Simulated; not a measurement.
# A workflow on CH3BiCl2 (SMILES [CH3][Bi]([Cl])[Cl])

Aim: the energy (singlet CH3BiCl2, PBE0-DH/def2-mTZVP), then the energy (doublet H, UPBE0-DH/def2-mTZVP), then the energy (doublet H, UPBE0-DH/def2-mTZVP), then a single-point energy (doublet CH2BiCl2, UPBE0-DH/def2-mTZVP), then the energy (doublet CH2BiCl2, UPBE0-DH/def2-mTZVP) of CH3BiCl2 and its partners. 

The calculation is run with an electronic-structure code.

### 1 The structure to begin with

The species is CH3BiCl2 (7 atoms), typed as a singlet with charge 0. SMILES: `[CH3][Bi]([Cl])[Cl]`. The shape is that of a PBE0-D4/def2-TZVP optimisation.

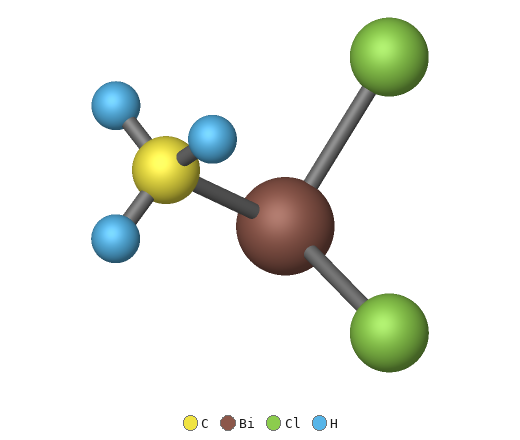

Viewed from a chosen angle; carbon yellow, bismuth brown, chlorine green, hydrogen blue.

### 2 The energy at PBE0-DH/def2-mTZVP (run 1)

The input, in.yaml:

```yaml
crystal:
  periodic: [false, false, false]
  atoms:
    - {symbol: C, position_ang: [-0.255300, 0.907900, -0.117600]}
    - {symbol: Bi, position_ang: [-0.435900, -1.084500, 0.869600]}
    - {symbol: Cl, position_ang: [1.965900, -1.249800, 1.283300]}
    - {symbol: Cl, position_ang: [-0.548000, -2.280500, -1.257400]}
    - {symbol: H, position_ang: [-1.204400, 1.156100, -0.593900]}
    - {symbol: H, position_ang: [0.004700, 1.654800, 0.633200]}
    - {symbol: H, position_ang: [0.534100, 0.827900, -0.863000]}
basis:
  gaussian:
    orbitals: def2-mTZVP
hamiltonian:
  xc: {name: PBE0-DH}
```

Started as:

```
$ dft run in.yaml --threads 1 --pin off --max-ram 2610MiB --events-out events.jsonl --progress --plain --runs-dir runs
```

The program printed:

```text
Warning: RAYON_NUM_THREADS=1 ignored (pool sized by the plan → 1); use --threads N
Functional definition: PBE0-DH
  name "PBE0-DH"
  parameter a = 1/2
  parameter c = 1/8
  exchange = (1 - a)*pbe_x + a*exact_x
  correlation = (1 - c)*pbe_c + c*(mp2_os + mp2_ss)
1071 factors; integrals over basis functions are off by at most 1.0e-3 eV
mean field evaluation 1: about -31952.7855 eV, gradient 4.5e1 eV
mean field evaluation 2: about -31952.8647 eV, gradient 4.5e1 eV
mean field evaluation 4: about -31957.9471 eV, gradient 2.8e0 eV
mean field evaluation 8: about -31957.9717 eV, gradient 1.8e-1 eV
mean field evaluation 16: about -31957.9718 eV, gradient 7.1e-5 eV
mean field -31957.97178502 eV, -1174.4338012081 hartree, gradient 3.7e-6 eV, S^2 0.000000; 0 other end points of the search recorded, 0 dependent functions left out
15 core orbitals not correlated: weight in the atoms' cores, before any rotation towards them, 1.000 or more for the frozen orbitals, at most 0.000 for the correlated occupied ones
reference -31957.97180562 eV, -1174.4338019651 hartree; 18, 18 occupied and 75, 75 virtual orbitals, 1071 factors
second order -19.05435456 eV of doubles, -0.00000000 eV of singles
Total energy: -31960.35359994 eV, -1174.5213312919 hartree
```

It took 3.9 s on 1 thread of Intel Xeon 6975P-C (Granite Rapids), shared host; peak memory 0.23 GiB.

### 3 The H atom: a single-point energy at UPBE0-DH/def2-mTZVP (run 2)

The input, job.yaml:

```yaml
crystal:
  periodic: [false, false, false]
  atoms:
    - {symbol: H, position_ang: [0.534100, 0.827900, -0.863000]}
basis:
  gaussian:
    orbitals: def2-mTZVP
magnetization:
  spin_polarized: true
  initial_magnetization: 1
hamiltonian:
  xc: {name: PBE0-DH}
```

Run the same way, it converges to -0.50181 Eh (log not shown).

### 4 H among ghost functions: a single-point energy at UPBE0-DH/def2-mTZVP (with ghost functions) (run 3)

The input, molecule.yaml:

```yaml
crystal:
  periodic: [false, false, false]
  atoms:
    - {symbol: H, position_ang: [0.534100, 0.827900, -0.863000]}
basis:
  gaussian:
    orbitals: def2-mTZVP
    ghost_atoms: [{symbol: C, position_ang: [-0.255300, 0.907900, -0.117600]}, {symbol: Bi, position_ang: [-0.435900, -1.084500, 0.869600]}, {symbol: Cl, position_ang: [1.965900, -1.249800, 1.283300]}, {symbol: Cl, position_ang: [-0.548000, -2.280500, -1.257400]}, {symbol: H, position_ang: [-1.204400, 1.156100, -0.593900]}, {symbol: H, position_ang: [0.004700, 1.654800, 0.633200]}]
magnetization: {spin_polarized: true, initial_magnetization: 1}
hamiltonian: {xc: {name: PBE0-DH}}
```

Started as:

```
$ dft run molecule.yaml --threads 1 --pin off --max-ram 2610MiB --events-out events.jsonl --progress --plain --runs-dir runs
```

The program printed, shortened:

```text
Warning: RAYON_NUM_THREADS=1 ignored (pool sized by the plan → 1); use --threads N
[... 6 set-up lines as earlier in the session ...]
633 factors; integrals over basis functions are off by at most 2.3e-3 eV
mean field evaluation 1: about -13.6436 eV, gradient 9.2e-1 eV
mean field evaluation 2: about -13.6436 eV, gradient 9.1e-1 eV
mean field evaluation 4: about -13.6558 eV, gradient 2.7e-3 eV
mean field evaluation 8: about -13.6558 eV, gradient 1.6e-5 eV
mean field -13.65582275 eV, -0.5018422300 hartree, gradient 2.3e-6 eV, S^2 0.750000; 0 other end points of the search recorded, 0 dependent functions left out
reference -13.65583769 eV, -0.5018427789 hartree; 1, 0 occupied and 107, 108 virtual orbitals, 633 factors
second order 0.00000000 eV of doubles, -0.00000000 eV of singles
Total energy: -13.65583769 eV, -0.5018427789 hartree
```

Wall time 1.3 s (1 thread of Intel Xeon 6975P-C (Granite Rapids), shared host); peak memory 0.16 GiB.

### 5 CH2BiCl2: the energy at UPBE0-DH/def2-mTZVP (run 4)

The input, molecule.yaml:

```yaml
crystal:
  periodic: [false, false, false]
  atoms:
    - {symbol: C, position_ang: [-0.255300, 0.907900, -0.117600]}
    - {symbol: Bi, position_ang: [-0.435900, -1.084500, 0.869600]}
    - {symbol: Cl, position_ang: [1.965900, -1.249800, 1.283300]}
    - {symbol: Cl, position_ang: [-0.548000, -2.280500, -1.257400]}
    - {symbol: H, position_ang: [-1.204400, 1.156100, -0.593900]}
    - {symbol: H, position_ang: [0.004700, 1.654800, 0.633200]}
basis:
  gaussian: {orbitals: def2-mTZVP}
hamiltonian: {xc: {name: PBE0-DH}}
magnetization: {spin_polarized: true, initial_magnetization: 1}
```

Started as:

```
$ dft run molecule.yaml --threads 1 --pin off --max-ram 2610MiB --events-out events.jsonl --progress --plain --runs-dir runs
```

The program printed, shortened:

```text
Warning: RAYON_NUM_THREADS=1 ignored (pool sized by the plan → 1); use --threads N
[... 2 set-up lines as earlier in the session ...]
[...]
1034 factors; integrals over basis functions are off by at most 1.1e-3 eV
[...]
mean field -31939.47437680 eV, -1173.7540339939 hartree, gradient 2.6e-6 eV, S^2 0.757622; 0 other end points of the search recorded, 0 dependent functions left out
15 core orbitals not correlated: weight in the atoms' cores, before any rotation towards them, 1.000 or more for the frozen orbitals, at most 0.000 for the correlated occupied ones
reference -31939.47439732 eV, -1173.7540347483 hartree; 18, 17 occupied and 72, 73 virtual orbitals, 1034 factors
second order -18.14300959 eV of doubles, -0.00000000 eV of singles
Total energy: -31941.74227352 eV, -1173.8373776614 hartree
```

It took 5.7 s on 1 thread of Intel Xeon 6975P-C (Granite Rapids), shared host; peak memory 0.32 GiB.

### 6 CH2BiCl2 among ghost functions: a single-point energy at UPBE0-DH/def2-mTZVP (with ghost functions) (run 5)

The input, input.yaml:

```yaml
crystal:
  periodic: [false, false, false]
  atoms:
    - {symbol: C, position_ang: [-0.255300, 0.907900, -0.117600]}
    - {symbol: Bi, position_ang: [-0.435900, -1.084500, 0.869600]}
    - {symbol: Cl, position_ang: [1.965900, -1.249800, 1.283300]}
    - {symbol: Cl, position_ang: [-0.548000, -2.280500, -1.257400]}
    - {symbol: H, position_ang: [-1.204400, 1.156100, -0.593900]}
    - {symbol: H, position_ang: [0.004700, 1.654800, 0.633200]}
basis:
  gaussian:
    orbitals: def2-mTZVP
    ghost_atoms: [{symbol: H, position_ang: [0.534100, 0.827900, -0.863000]}]
magnetization:
  spin_polarized: true
  initial_magnetization: 1
hamiltonian:
  xc: {name: PBE0-DH}
```

Started as:

```
$ dft run input.yaml --threads 1 --pin off --max-ram 2610MiB --events-out events.jsonl --progress --plain --runs-dir runs
```

The program printed, shortened:

```text
Warning: RAYON_NUM_THREADS=1 ignored (pool sized by the plan → 1); use --threads N
[... 2 set-up lines as earlier in the session ...]
[...]
1071 factors; integrals over basis functions are off by at most 1.0e-3 eV
[...]
mean field -31939.48515089 eV, -1173.7544299346 hartree, gradient 2.6e-6 eV, S^2 0.757869; 0 other end points of the search recorded, 0 dependent functions left out
15 core orbitals not correlated: weight in the atoms' cores, before any rotation towards them, 1.000 or more for the frozen orbitals, at most 0.000 for the correlated occupied ones
reference -31939.48517159 eV, -1173.7544306951 hartree; 18, 17 occupied and 75, 76 virtual orbitals, 1071 factors
second order -18.19888062 eV of doubles, -0.00000000 eV of singles
Total energy: -31941.76003166 eV, -1173.8380302610 hartree
```

Wall time 6 s (1 thread of Intel Xeon 6975P-C (Granite Rapids), shared host); peak memory 0.34 GiB.

### 7 Results

| quantity | value |
| --- | --- |
| run 1, PBE0-DH/def2-mTZVP: total energy | -1174.52133 Eh |
| H atom: total energy | -0.50181 Eh |
| H atom: ⟨S²⟩ | 0.750 |
| H among ghost functions: total energy | -0.50184 Eh |
| H among ghost functions: ⟨S²⟩ | 0.750 |
| CH2BiCl2: total energy | -1173.83738 Eh |
| CH2BiCl2: ⟨S²⟩ | 0.758 |
| CH2BiCl2 among ghost functions: total energy | -1173.83803 Eh |
| CH2BiCl2 among ghost functions: ⟨S²⟩ | 0.758 |
| interaction energy of the rigid parts H and CH2BiCl2 (parts in their own basis) | -4.956 eV |
| interaction energy of the rigid parts H and CH2BiCl2 (parts in the whole basis, counterpoise) | -4.938 eV |

In words: The interaction energy of the rigid parts H and CH2BiCl2 (parts in their own basis) is −4.96 eV (−114 kcal/mol): the parts attract. The interaction energy of the rigid parts H and CH2BiCl2 (parts in the whole basis, counterpoise) is −4.94 eV (−476 kJ/mol): the parts attract. The basis-set superposition error is 1.8 kJ/mol.
